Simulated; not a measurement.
# Simulated STM of Ti(0001)-c(4x2)-Cl, hcp site

Wanted: filled- and empty-state images of Ti(0001)-c(4x2)-Cl, hcp site.

Method: plane-wave DFT, LDA, built-in PAW, in the first sound run; inputs show where later runs differ.

## (1) Starting point

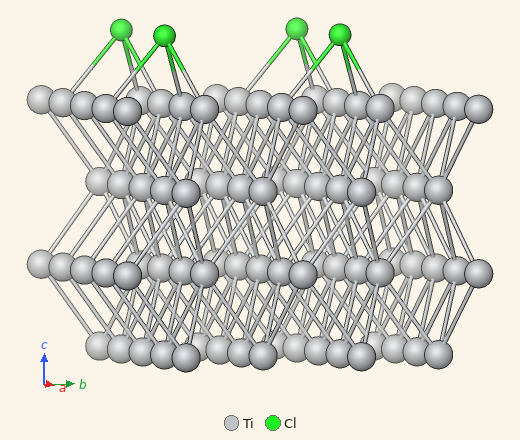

Start, viewed from the side, with the c axis up; titanium light grey, chlorine green. 2×2×1 cells are drawn. Some periodic images of atoms are drawn too.

The cell holds 17 atoms: 16 Ti and 1 Cl. Its edges and angles: a = 5.900 Å, b = 5.110 Å, c = 26.086 Å, α = 90.0°, β = 90.0°, γ = 90.0°. Vacuum lies along c.

## (2) Relaxing the slab

The structure is relaxed first, because levels and dipoles at a surface follow the positions of the outer atoms.

The input, input.yaml:

```yaml
crystal:
  lattice:
    - [5.9, 0.0, 0.0]
    - [0.0, 5.1095498823, 0.0]
    - [0.0, 0.0, 26.0855749784]
  atoms:
    - { symbol: Ti, position: [0.0, 0.33333333, 0.3258505901] }
    - { symbol: Ti, position: [0.25, 0.83333333, 0.3258505901] }
    - { symbol: Ti, position: [0.5, 0.33333333, 0.3258505901] }
    - { symbol: Ti, position: [0.75, 0.83333333, 0.3258505901] }
    - { symbol: Ti, position: [0.0, 0.0, 0.4156435121] }
    - { symbol: Ti, position: [0.25, 0.5, 0.4156435121] }
    - { symbol: Ti, position: [0.5, 0.0, 0.4156435121] }
    - { symbol: Ti, position: [0.75, 0.5, 0.4156435121] }
    - { symbol: Ti, position: [0.0, 0.33333333, 0.5054364342] }
    - { symbol: Ti, position: [0.25, 0.83333333, 0.5054364342] }
    - { symbol: Ti, position: [0.5, 0.33333333, 0.5054364342] }
    - { symbol: Ti, position: [0.75, 0.83333333, 0.5054364342] }
    - { symbol: Ti, position: [0.0, 0.0, 0.5952293562] }
    - { symbol: Ti, position: [0.25, 0.5, 0.5952293562] }
    - { symbol: Ti, position: [0.5, 0.0, 0.5952293562] }
    - { symbol: Ti, position: [0.75, 0.5, 0.5952293562] }
    - { symbol: Cl, position: [0.5, 0.3333333333, 0.6741494099] }
kpoints:
  mp_grid: { grid: [5, 6, 1] }
hamiltonian:
  xc: lda
scf:
  occupations: { method: fermi_dirac, width: 0.1 }
  convergence: { dr2_threshold: 1.0e-08 }
efield:
  axis: 3
  dipole_correction: true
  ramp_position: 0.97
  ramp_width: 0.06
relax:
  f_tol: 0.015
  max_steps: 90
  constraints: [{ sites: [0, 1, 2, 3, 4, 5, 6, 7] }]
output:
  write_potential: true
  write_density: true
  volumetric_format: npy
```

Started as:

```console
dft run input.yaml --threads 4 --pin off --max-ram 6144MiB --backend cpu --events-out ev --progress --plain --runs-dir out
```

Numbers of over 12 decimals in the logs are rounded to 6 here.

Output:

```text
Engine: dft, aarch64-unknown-linux-gnu
Pseudopotentials: kind: paw
Pseudopotential: Ti, paw, valence charge 12, recommended cutoff 420 eV (normal), Ti.paw
Pseudopotential: Cl, paw, valence charge 7, recommended cutoff 420 eV (normal), Cl.paw
Functional definition: SPW92
  exchange = slater_x
  correlation = pw_c
Crystal: 17 atoms, lattice volume = 786.385 Å³
Basis set: ecut = 420 eV, 15389 PW (Γ)
Bands: 120, of which v1, the nominal top of the filled ones, is band 100 counted from 1 (99 counted from 0)
Symmetry: 2 space group operations
Space group: Pm (ITA 6), of the structure as read, at distance tolerance 9.2e-5 Å
k-points: 12 of 30 (time reversal used)
Non-local potential: Ti, projectors of the file, l = 0: 3, l = 1: 2, l = 2: 3, l = 3: 1
Non-local potential: Cl, projectors of the file, l = 0: 2, l = 1: 2, l = 2: 2
PAW form: soft (Blöchl's): semilocal exchange-correlation on the pseudo side does not see the compensation charge
PAW frozen core: Ti, regenerated for the run's functional, and the local potential with it (the file was generated under x = pbe(κ = 0.804, μ = 0.219515), c = pbe(β = 0.066725))
PAW frozen core: Cl, regenerated for the run's functional, and the local potential with it (the file was generated under x = pbe(κ = 0.804, μ = 0.219515), c = pbe(β = 0.066725))
PAW one-centre angular grid: Ti, 590 points (default); XC on 64 Gauss nodes
PAW one-centre angular grid: Cl, 110 points (default); XC on 64 Gauss nodes
Initial density: superposition of atomic densities (neutral atoms: chi_scale 0, normalization atom), corrected by the library's trained network
Initial wavefunctions: pseudopotential atomic-orbital guess
Functional: x = slater, c = lda
SCF iter   1: F=—  HF=-40242.998909 eV  |F-HF|=—  |Δ(HF+E_count)|=         —  Δρ=8.25e-3  dr2=7.90e0  ethr=1.77e-3  p=0.001 e·Å  D=2.21e-4 V/Å  ΔV_dip=-0.01 eV  dr2_dipole=2.79e0  V_vac-E_F(+/−)=4.33/4.34 eV  ⟨swp⟩=9.9  Hψ=7006  notcnv=0
efield: sawtooth ramp at fractional position 0.9700 (set: `efield.ramp_position`, or a place that a band, a saddle search or an elastic batch's reference lends), width 0.0600; the density the first Hamiltonian is built on has a dipole p = 0.001 e·Å; the dipole correction subtracts the counter field D = 2.21e-4 V/Å, which shifts the + side's vacuum level by -0.01 eV against the − side's; the planar-averaged density in the ramp window peaks in size at 6.5e-5 e/Å³
preconditioner: auto → LDOS  [metal: Δε(μ)=0.013 eV  Ē_g=2.728 eV  σ=0.100 eV  W_gap=0.03  n_scr=128 (ndim 8)  ℏωp=11.2 eV  f_vac=0.549  D(μ)=33.07/eV (n_scr^D=298)  β→1.0]
SCF iter   2: F=—  HF=-40242.917515 eV  |F-HF|=—  |Δ(HF+E_count)|=   8.14e-2  Δρ=2.25e-3  dr2=8.23e-2  ethr=1.77e-3  p=-0.022 e·Å  D=-5.10e-3 V/Å  ΔV_dip=0.13 eV  dr2_dipole=1.32e-3  V_vac-E_F(+/−)=4.73/4.59 eV  ⟨swp⟩=2.2  Hψ=1823  notcnv=0
SCF iter   3: F=—  HF=-40242.911757 eV  |F-HF|=—  |Δ(HF+E_count)|=   5.76e-3  Δρ=9.37e-4  dr2=1.29e-2  ethr=4.14e-5  p=-0.014 e·Å  D=-3.18e-3 V/Å  ΔV_dip=0.08 eV  dr2_dipole=1.59e-4  V_vac-E_F(+/−)=4.66/4.58 eV  ⟨swp⟩=3.8  Hψ=3179  notcnv=0
SCF iter   4: F=—  HF=-40242.909977 eV  |F-HF|=—  |Δ(HF+E_count)|=   1.78e-3  Δρ=2.71e-4  dr2=9.88e-4  ethr=6.48e-6  p=-0.015 e·Å  D=-3.48e-3 V/Å  ΔV_dip=0.09 eV  dr2_dipole=9.03e-6  V_vac-E_F(+/−)=4.68/4.59 eV  ⟨swp⟩=2.2  Hψ=2138  notcnv=0
SCF iter   5: F=—  HF=-40242.910017 eV  |F-HF|=—  |Δ(HF+E_count)|=   4.03e-5  Δρ=1.42e-4  dr2=3.07e-4  ethr=4.96e-7  p=-0.014 e·Å  D=-3.20e-3 V/Å  ΔV_dip=0.08 eV  dr2_dipole=1.76e-5  V_vac-E_F(+/−)=4.67/4.59 eV  ⟨swp⟩=3.2  Hψ=2587  notcnv=0
SCF iter   6: F=—  HF=-40242.910032 eV  |F-HF|=—  |Δ(HF+E_count)|=   1.56e-5  Δρ=4.34e-5  dr2=2.77e-5  ethr=1.54e-7  p=-0.013 e·Å  D=-3.06e-3 V/Å  ΔV_dip=0.08 eV  dr2_dipole=1.51e-6  V_vac-E_F(+/−)=4.67/4.59 eV  ⟨swp⟩=2.0  Hψ=1891  notcnv=0
SCF iter   7: F=—  HF=-40242.910040 eV  |F-HF|=—  |Δ(HF+E_count)|=   7.97e-6  Δρ=1.48e-5  dr2=2.19e-6  ethr=1.39e-8  p=-0.013 e·Å  D=-3.00e-3 V/Å  ΔV_dip=0.08 eV  dr2_dipole=6.86e-8  V_vac-E_F(+/−)=4.67/4.59 eV  ⟨swp⟩=2.9  Hψ=2067  notcnv=0
SCF iter   8: F=—  HF=-40242.909967 eV  |F-HF|=—  |Δ(HF+E_count)|=   7.33e-5  Δρ=5.13e-6  dr2=2.62e-7  ethr=1.10e-9  p=-0.013 e·Å  D=-2.98e-3 V/Å  ΔV_dip=0.08 eV  dr2_dipole=1.73e-8  V_vac-E_F(+/−)=4.67/4.59 eV  ⟨swp⟩=4.2  Hψ=3248  notcnv=0
SCF iter   9: F=—  HF=-40242.909967 eV  |F-HF|=—  |Δ(HF+E_count)|=   1.84e-7  Δρ=1.76e-6  dr2=2.08e-8  ethr=1.32e-10  p=-0.013 e·Å  D=-2.98e-3 V/Å  ΔV_dip=0.08 eV  dr2_dipole=2.05e-9  V_vac-E_F(+/−)=4.67/4.59 eV  ⟨swp⟩=3.8  Hψ=2924  notcnv=0
SCF iter  10: F=-40242.909967 eV  HF=-40242.909967 eV  |F-HF|=2.20e-9  |Δ(HF+E_count)|=   6.81e-8  Δρ=7.08e-7  dr2=4.37e-9  ethr=5.03e-12  p=-0.013 e·Å  D=-2.97e-3 V/Å  ΔV_dip=0.08 eV  dr2_dipole=2.29e-10  V_vac-E_F(+/−)=4.67/4.59 eV  ⟨swp⟩=14.8  Hψ=12459  notcnv=0
SCF 1 converged in 10 iterations: F = -40242.909967 eV  dr2 = 4.37e-9
  greatest PAW one-centre occupation: 0.999 electrons in one spin orbital (limit 2), on the Ti atom at site 10 (counted from 0), in its partial waves of l = 0
relax step   1: F+E_penalty+E_count = -40242.90996741 eV  Δ(F+E_penalty+E_count) = +0.000e0 eV  max|allowed force component| = 1.771e0 eV/Å  Δτ_max = 0.0000 Å  (10 SCF iters, accepted)
Initial density: handed on by an earlier stage of this run
Initial wavefunctions: those handed on with the density
iter 1 solved again at ethr=1.36e-3 eV; its pass at ethr=3.10e-3 eV (dr2=2.71e0 eV) is discarded
SCF iter   1: F=—  HF=-40243.598703 eV  |F-HF|=—  |Δ(HF+E_count)|=         —  Δρ=7.40e-3  dr2=3.80e0  ethr=1.36e-3  p=-0.013 e·Å  D=-2.97e-3 V/Å  ΔV_dip=0.08 eV  dr2_dipole=5.57e-1  V_vac-E_F(+/−)=4.68/4.60 eV  ⟨swp⟩=1.3  Hψ=4369  notcnv=0
efield: sawtooth ramp at fractional position 0.9700 (set: `efield.ramp_position`, or a place that a band, a saddle search or an elastic batch's reference lends), width 0.0600; the density the first Hamiltonian is built on has a dipole p = -0.013 e·Å; the dipole correction subtracts the counter field D = -2.97e-3 V/Å, which shifts the + side's vacuum level by +0.08 eV against the − side's; the planar-averaged density in the ramp window peaks in size at 4.3e-6 e/Å³
preconditioner: auto → LDOS  [metal: Δε(μ)=0.003 eV  Ē_g=2.798 eV  σ=0.100 eV  W_gap=0.01  n_scr=128 (ndim 8)  ℏωp=11.2 eV  f_vac=0.555  D(μ)=31.92/eV (n_scr^D=266)  β→1.0]
SCF iter   2: F=—  HF=-40243.489831 eV  |F-HF|=—  |Δ(HF+E_count)|=   1.09e-1  Δρ=3.74e-3  dr2=3.36e-1  ethr=1.36e-3  p=0.032 e·Å  D=7.41e-3 V/Å  ΔV_dip=-0.19 eV  dr2_dipole=2.30e-6  V_vac-E_F(+/−)=4.40/4.59 eV  ⟨swp⟩=3.1  Hψ=2104  notcnv=0
[...]
relax step   6: F+E_penalty+E_count = -40243.80229143 eV  Δ(F+E_penalty+E_count) = -3.570e-3 eV  max|allowed force component| = 6.319e-2 eV/Å  Δτ_max = 0.0308 Å  (9 SCF iters, accepted)
[...]
relax step   7: F+E_penalty+E_count = -40243.80349974 eV  Δ(F+E_penalty+E_count) = -1.208e-3 eV  max|allowed force component| = 3.086e-2 eV/Å  Δτ_max = 0.0222 Å  (8 SCF iters, accepted)
SCF iter   1: F=—  HF=-40243.804361 eV  |F-HF|=—  |Δ(HF+E_count)|=         —  Δρ=4.83e-4  dr2=7.04e-3  ethr=6.70e-5  p=0.056 e·Å  D=1.28e-2 V/Å  ΔV_dip=-0.33 eV  dr2_dipole=8.08e-4  V_vac-E_F(+/−)=4.27/4.61 eV  ⟨swp⟩=2.0  Hψ=2323  notcnv=0
efield: sawtooth ramp at fractional position 0.9700 (set: `efield.ramp_position`, or a place that a band, a saddle search or an elastic batch's reference lends), width 0.0600; the density the first Hamiltonian is built on has a dipole p = 0.056 e·Å; the dipole correction subtracts the counter field D = 1.28e-2 V/Å, which shifts the + side's vacuum level by -0.33 eV against the − side's; the planar-averaged density in the ramp window peaks in size at 3.5e-6 e/Å³
preconditioner: auto → LDOS  [metal: Δε(μ)=0.009 eV  Ē_g=2.489 eV  σ=0.100 eV  W_gap=0.02  n_scr=128 (ndim 8)  ℏωp=11.0 eV  f_vac=0.565  D(μ)=29.85/eV (n_scr^D=232)  β→1.0]
SCF iter   2: F=—  HF=-40243.803960 eV  |F-HF|=—  |Δ(HF+E_count)|=   4.01e-4  Δρ=2.40e-4  dr2=7.22e-4  ethr=3.54e-6  p=0.055 e·Å  D=1.27e-2 V/Å  ΔV_dip=-0.33 eV  dr2_dipole=1.91e-6  V_vac-E_F(+/−)=4.28/4.61 eV  ⟨swp⟩=2.0  Hψ=2017  notcnv=0
SCF iter   3: F=—  HF=-40243.803907 eV  |F-HF|=—  |Δ(HF+E_count)|=   5.31e-5  Δρ=7.62e-5  dr2=1.28e-4  ethr=3.63e-7  p=0.055 e·Å  D=1.27e-2 V/Å  ΔV_dip=-0.33 eV  dr2_dipole=3.01e-6  V_vac-E_F(+/−)=4.28/4.61 eV  ⟨swp⟩=2.6  Hψ=2535  notcnv=0
SCF iter   4: F=—  HF=-40243.803890 eV  |F-HF|=—  |Δ(HF+E_count)|=   1.69e-5  Δρ=2.20e-5  dr2=8.85e-6  ethr=6.45e-8  p=0.055 e·Å  D=1.27e-2 V/Å  ΔV_dip=-0.33 eV  dr2_dipole=6.59e-7  V_vac-E_F(+/−)=4.28/4.61 eV  ⟨swp⟩=3.1  Hψ=2617  notcnv=0
SCF iter   5: F=—  HF=-40243.803810 eV  |F-HF|=—  |Δ(HF+E_count)|=   8.04e-5  Δρ=6.27e-6  dr2=6.24e-7  ethr=4.45e-9  p=0.055 e·Å  D=1.26e-2 V/Å  ΔV_dip=-0.33 eV  dr2_dipole=5.43e-8  V_vac-E_F(+/−)=4.28/4.61 eV  ⟨swp⟩=2.4  Hψ=2069  notcnv=0
SCF iter   6: F=—  HF=-40243.803810 eV  |F-HF|=—  |Δ(HF+E_count)|=   3.28e-7  Δρ=2.21e-6  dr2=6.66e-8  ethr=3.14e-10  p=0.055 e·Å  D=1.26e-2 V/Å  ΔV_dip=-0.33 eV  dr2_dipole=5.59e-10  V_vac-E_F(+/−)=4.28/4.61 eV  ⟨swp⟩=2.8  Hψ=2096  notcnv=0
SCF iter   7: F=-40243.803810 eV  HF=-40243.803810 eV  |F-HF|=7.01e-9  |Δ(HF+E_count)|=   3.64e-8  Δρ=7.15e-7  dr2=6.39e-9  ethr=5.03e-12  p=0.055 e·Å  D=1.26e-2 V/Å  ΔV_dip=-0.33 eV  dr2_dipole=3.56e-10  V_vac-E_F(+/−)=4.28/4.61 eV  ⟨swp⟩=11.3  Hψ=10355  notcnv=0
SCF 8 converged in 7 iterations: F = -40243.803810 eV  dr2 = 6.39e-9
relax step   8: F+E_penalty+E_count = -40243.80381009 eV  Δ(F+E_penalty+E_count) = -3.104e-4 eV  max|allowed force component| = 5.935e-3 eV/Å  Δτ_max = 0.0110 Å  (7 SCF iters, accepted)
NSCF: frozen V_eff on 12 k-points
the band table was solved once a step of the walk had ended and its energy, with any forces and stress, was formed, with the checks that follow a solve (6189 applications of the Hamiltonian). They found nothing against the state; the energy, forces and stress were not computed again (output.eigenvalues in the input reference)
WARN: The output density's exchange-correlation potential varies sharply where the density is thin. Do not read a vacuum level from v_tot or v_xc, or from such a field of the output density. On a cell that repeats whose density bears no net charge and no dipole along the vacuum's axis use v_es (v_loc + v_h of the components); under efield.dipole_correction with no amplitude use v_es + v_field, which holds any externa [...]
SCF converged after 7 iterations
Free energy (F): -40243.803810 eV
Harris-Foulkes:  -40243.803810 eV  (|F-HF|=7.01e-9)
Internal energy: -40242.828813 eV  (E = F + TS)
E sigma→0 (E₀):  -40243.316312 eV
Entropy (-TS):   -0.974997 eV (-57.353 meV/atom)
Fermi energy:    2.133572 eV
Dipole field:    D = 0.012624 V/Å  (p = 0.054863 e·Å, saw-weighted, corrected)
Work function:   Φ+ = 4.2782 eV   Φ− = 4.6075 eV
Levels:          The Fermi level and band energies are counted from a zero that moves with the ramp; work functions are not
--- Per-component energies (eV) ---
  E_band       = -4673.650249
  E_kinetic    = 4514.135798
  E_local      = -229522.702957  (includes V_loc(G=0)·N_el)
  E_nonlocal   = 232.161666
  E_hartree    = 112452.406604
  E_xc         = -1642.411539
  E_vxc        = -2054.523509  (∫ρ·V_xc dr)
  E_paw        = -16612.242653  (= ΣΔE_a)
  E_vpaw       = -2749.908948  (= ΣTr[D̂ρ^β])
  E_aug_tail   = 0.001700  (compensation charges beyond the density's cutoff)
  E_efield     = 0.000346  (sawtooth field / dipole correction)
  E_vefield    = 2.375977  (∫n·V_field dr)
  E_ewald      = 90330.416524
  E_core_change = 5.405697  (= ΣΔE_core)
  E_smearing   = -0.974997  (= −TS)
  E_closure    = -0.000000  (closes the sum)
  Σ components = -40243.803810   (vs F -40243.803810, Δ=0.00e0)
--- Forces (eV/Å), atoms counted from 1 ---
  atom   1  Ti     0.00000000    -0.01597493     0.96400079
  atom   2  Ti    -0.01371241     0.01012639     0.91588268
  atom   3  Ti     0.00000000    -0.02315961     0.94867538
  atom   4  Ti     0.01371241     0.01012639     0.91588268
  atom   5  Ti     0.00000000     0.10240042    -0.99961113
  atom   6  Ti     0.00410129    -0.09503743    -0.85146049
  atom   7  Ti     0.00000000     0.10633983    -1.04469903
  atom   8  Ti    -0.00410129    -0.09503743    -0.85146049
  atom   9  Ti     0.00000000    -0.00048625     0.00215127
  atom  10  Ti    -0.00374519    -0.00187259     0.00028954
  atom  11  Ti     0.00000000     0.00360481    -0.00058136
  atom  12  Ti     0.00374519    -0.00187259     0.00028954
  atom  13  Ti     0.00000000     0.00365250     0.00240823
  atom  14  Ti     0.00122375     0.00069404     0.00127705
  atom  15  Ti     0.00000000    -0.00593493    -0.00227293
  atom  16  Ti    -0.00122375     0.00069404     0.00127705
  atom  17  Cl     0.00000000     0.00159830    -0.00200268
  max |Σ_I F_I| component: 1.39e-4 eV/Å
--- Band table (eV; the first three rows and the last of 12) ---
  k-point 0: bands = [... 96 lower, 1.9352, 2.0618, 2.1791, 2.2539, 2.2880, 2.3237, 2.3368, 2.4537, ... 16 higher]
  k-point 1: bands = [... 96 lower, 2.1164, 2.1520, 2.1956, 2.3061, 2.3290, 2.3936, 2.4500, 2.5112, ... 16 higher]
  k-point 2: bands = [... 96 lower, 2.1690, 2.2458, 2.2632, 2.2691, 2.3581, 2.4121, 2.5104, 2.5185, ... 16 higher]
  k-point 11: bands = [... 96 lower, 1.7011, 1.7644, 1.8160, 1.8680, 2.0719, 2.0838, 2.2102, 2.3341, ... 16 higher]
--- Relaxed structure (8 steps of the walk, 8 accepted, 0 SCFs on fresh bases) ---
  F+E_penalty+E_count = -40243.80381009 eV   max|allowed force component| = 5.935e-3 eV/Å
  atoms:
    - { symbol: Ti, position: [0.0, 0.333333, 0.325851] }
    - { symbol: Ti, position: [0.25, 0.833333, 0.325851] }
    - { symbol: Ti, position: [0.5, 0.333333, 0.325851] }
    - { symbol: Ti, position: [0.750000, 0.833333, 0.325851] }
    - { symbol: Ti, position: [0.0, 0.0, 0.4156435121] }
    - { symbol: Ti, position: [0.25, 0.500000, 0.4156435121] }
    - { symbol: Ti, position: [0.5, 0.0, 0.4156435121] }
    - { symbol: Ti, position: [0.750000, 0.500000, 0.4156435121] }
    - { symbol: Ti, position: [0.0, 0.339926, 0.504449] }
    - { symbol: Ti, position: [0.257179, 0.828709, 0.500569] }
    - { symbol: Ti, position: [0.5, 0.327781, 0.504584] }
    - { symbol: Ti, position: [0.742821, 0.828709, 0.500569] }
    - { symbol: Ti, position: [0.0, -0.016743, 0.578230] }
    - { symbol: Ti, position: [0.254061, 0.519967, 0.586045] }
    - { symbol: Ti, position: [0.5, -0.00403871, 0.583976] }
    - { symbol: Ti, position: [0.745939, 0.519967, 0.586045] }
    - { symbol: Cl, position: [0.5, 0.321367, 0.651687] }
```

Run time: 4.1 min. Hardware: 4 threads of Arm Neoverse V2, shared host; peak memory 2.3 GiB; 15 min of CPU time.

This run has no spin polarisation although its electron count is odd.

The steps of the relaxation:

| step | energy less that of the first step (eV) | largest force component (eV/Å) |
| --- | --- | --- |
| 1 | 0.0000 | 1.7709 |
| 2 | -0.5279 | 1.1079 |
| 3 | -0.7729 | 0.3438 |
| 4 | -0.8844 | 0.0835 |
| 5 | -0.8888 | 0.0490 |
| 6 | -0.8923 | 0.0632 |
| 7 | -0.8935 | 0.0309 |
| 8 | -0.8938 | 0.0059 |

The run keeps the 2 symmetry operations that it works with, so distortions that break them were not tested.

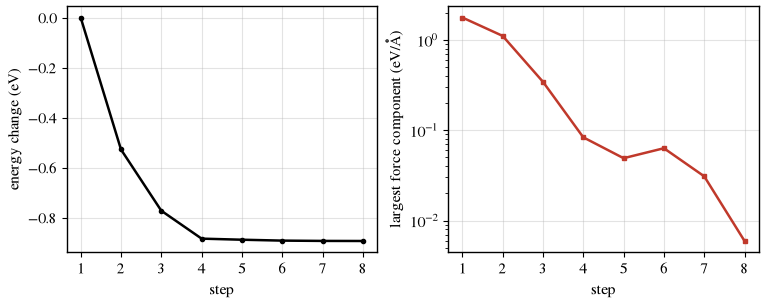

Energy and largest force along the relaxation.

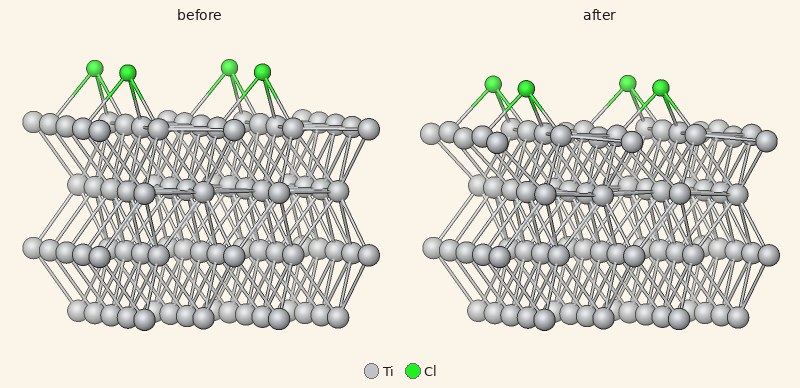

The structure before and after the relaxation, drawn at the same scale.

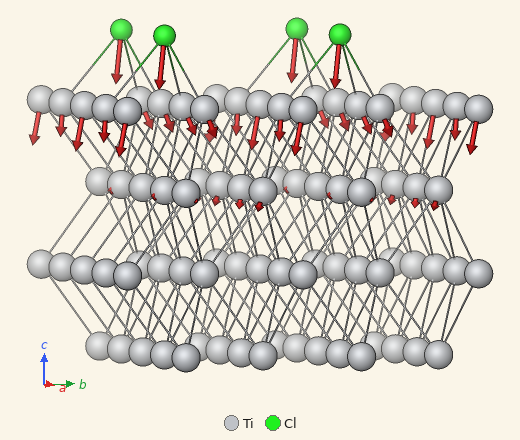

Displacements in the relaxation, exaggerated; the longest in the cell stands for 0.59 Å. 2×2×1 cells are drawn. Some periodic images of atoms are drawn too.

The atoms that moved most (Å):

| atom | dx | dy | dz | length |
| --- | --- | --- | --- | --- |
| Cl17 | 0.000 | -0.061 | -0.586 | 0.589 |
| Ti13 | 0.000 | -0.086 | -0.443 | 0.452 |
| Ti15 | 0.000 | -0.021 | -0.294 | 0.294 |
| Ti14 | 0.024 | 0.102 | -0.240 | 0.262 |
| Ti16 | -0.024 | 0.102 | -0.240 | 0.262 |
| Ti10 | 0.042 | -0.024 | -0.127 | 0.136 |
| Ti12 | -0.042 | -0.024 | -0.127 | 0.136 |
| Ti9 | 0.000 | 0.034 | -0.026 | 0.042 |

Final coordinates:

```cif
data_structure
_symmetry_space_group_name_H-M 'P 1'
_symmetry_Int_Tables_number 1
_cell_length_a 5.9000
_cell_length_b 5.1095
_cell_length_c 26.0856
_cell_angle_alpha 90.000
_cell_angle_beta 90.000
_cell_angle_gamma 90.000
_cell_volume 786.38
loop_
_atom_site_label
_atom_site_type_symbol
_atom_site_fract_x
_atom_site_fract_y
_atom_site_fract_z
_atom_site_occupancy
Ti1 Ti 0.00000 0.33333 0.32585 1
Ti2 Ti 0.25000 0.83333 0.32585 1
Ti3 Ti 0.50000 0.33333 0.32585 1
Ti4 Ti 0.75000 0.83333 0.32585 1
Ti5 Ti 0.00000 0.00000 0.41564 1
Ti6 Ti 0.25000 0.50000 0.41564 1
Ti7 Ti 0.50000 0.00000 0.41564 1
Ti8 Ti 0.75000 0.50000 0.41564 1
Ti9 Ti 0.00000 0.33993 0.50445 1
Ti10 Ti 0.25718 0.82871 0.50057 1
Ti11 Ti 0.50000 0.32778 0.50458 1
Ti12 Ti 0.74282 0.82871 0.50057 1
Ti13 Ti 0.00000 0.98326 0.57823 1
Ti14 Ti 0.25406 0.51997 0.58604 1
Ti15 Ti 0.50000 0.99596 0.58398 1
Ti16 Ti 0.74594 0.51997 0.58604 1
Cl17 Cl 0.50000 0.32137 0.65169 1
```

This step gave:

```yaml
energy_at_zero_smearing: -40243.3163 eV
work_function_upper_face: 4.278 eV
work_function_lower_face: 4.608 eV
dipole_along_the_normal: 0.05486 e·Å
step_between_the_vacuum_levels: -0.3293 eV
```

The relaxation took 8 steps and lowered the energy by 0.89 eV; the largest force on the free atoms ends at 0.0059 eV/Å.

The work function of the upper face is 4.28 eV.

(Part 1 of 3 ends here.)

[Logs are printed without paths, hosts, clocks, repeated set-up lines and the standing remarks that a program may print on its own settings, such as how far it seeks lower states.]

[Hosts, paths, dates, database ids (printed as entryN), source tags and the programs' standing remarks are cut or masked in the printed files.]
